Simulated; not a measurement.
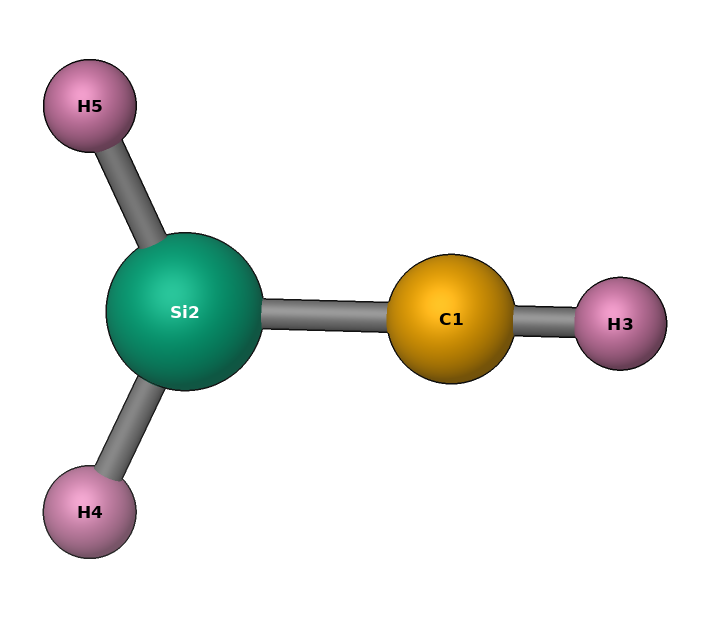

Atoms carry their numbers in the input. State: charge +1, singlet. The computed structure is the end point of a PBE0-D4/def2-TZVP optimisation. No frequency run is at hand to confirm it as a minimum.

Give these bond angles: Si2–C1–H3, C1–Si2–H4, H4–Si2–H5.

```
    angle  degrees
Si2–C1–H3    180.0
C1–Si2–H4    114.5
H4–Si2–H5    130.9
```

Run time: the PBE0-D4/def2-TZVP run behind this (5 atoms in its input) took 3.8 s (wall time) on 2 threads of Arm Neoverse V2. The host was shared, and the program was a development build.
